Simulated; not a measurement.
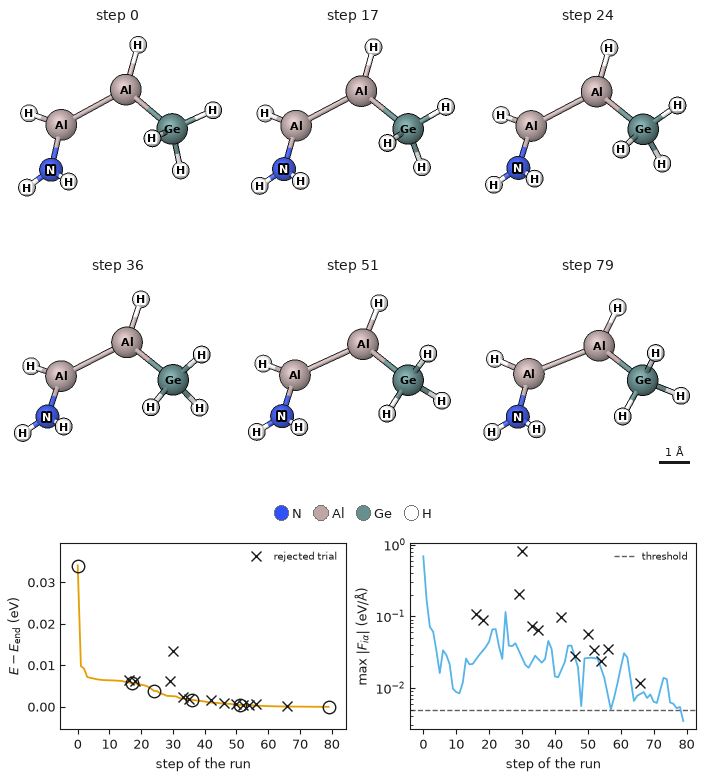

Frames of a relaxation of Al2GeNH7, marked on the history of the run. Style: ball-and-stick. Shown at a tilt.

The start comes from PBE-D4/def2-SVP.

Computed with an electronic-structure code, RKS PBE0-D4/def2-TZVP.

Input file:
```yaml
crystal:
  periodic: [false, false, false]
  atoms:
    - {symbol: N, position_ang: [-0.034208, 2.387423, -0.024773]}
    - {symbol: Al, position_ang: [1.348608, 1.441962, 0.621456]}
    - {symbol: Al, position_ang: [0.933459, -1.115737, 0.688809]}
    - {symbol: Ge, position_ang: [-1.034393, -1.960849, -0.598221]}
    - {symbol: H, position_ang: [-0.917617, 1.988936, -0.355078]}
    - {symbol: H, position_ang: [-0.062864, 3.406978, -0.120046]}
    - {symbol: H, position_ang: [2.622990, 2.317821, 1.056737]}
    - {symbol: H, position_ang: [1.820987, -2.192504, 1.491362]}
    - {symbol: H, position_ang: [-2.358971, -1.414907, 0.026498]}
    - {symbol: H, position_ang: [-1.039042, -1.412978, -2.059754]}
    - {symbol: H, position_ang: [-1.213650, -3.503146, -0.706591]}
basis:
  gaussian: {orbitals: def2-TZVP}
hamiltonian: {xc: pbe0, dispersion: d4}
relax: {f_tol: 0.005, max_steps: 150}
```

Command:
```bash
dft run in.yaml --threads 4 --pin off --events-out ev --progress --plain --max-ram 10444MiB
```

Describe the path.

Answer. H10 moves most after the best rigid fit: 1.32 Å. Largest moves by element: H 1.32 Å, Al 0.32 Å, N 0.20 Å, Ge 0.05 Å. Near-neighbour distances that change, for instance: N1–Al2 1.795 → 1.773 Å, Ge4–H9 1.563 → 1.545 Å, Ge4–H10 1.561 → 1.545 Å, N1–H5 1.024 → 1.008 Å. Among the angles between lasting bonds that change: Al3–Ge4–H11 117.5° → 112.7°, Al3–Ge4–H9 110.1° → 113.1°, Al2–Al3–Ge4 116.5° → 118.9°. Among other motions, groups turn about Al3–Ge4 by about 65°. Over 66 accepted moves (79 points after the start) the energy falls by 0.034 eV. The largest force component goes from 0.69 to 0.0035 eV/Å. The line search rejected the trial steps at points 16, 18, 29, 30, 33, 35, 42, 46 and more of the run, counted from 0. From step 0 to 17: H10 moves most (0.25 Å), energy −0.028 eV. From step 17 to 24: H9 moves most (0.26 Å), energy −0.002 eV. From step 24 to 36: H9 moves most (0.33 Å), energy −0.002 eV. From step 36 to 51: H atoms move most (0.34 Å), energy −0.001 eV. From step 51 to 79: H8 moves most (0.29 Å), energy 0.000 eV.

Run time: the PBE0-D4/def2-TZVP relaxation behind this (11 atoms in its input) needed 96 s of wall time on 4 threads of AMD EPYC 9R45. The host was shared with other jobs. The program was a development build.
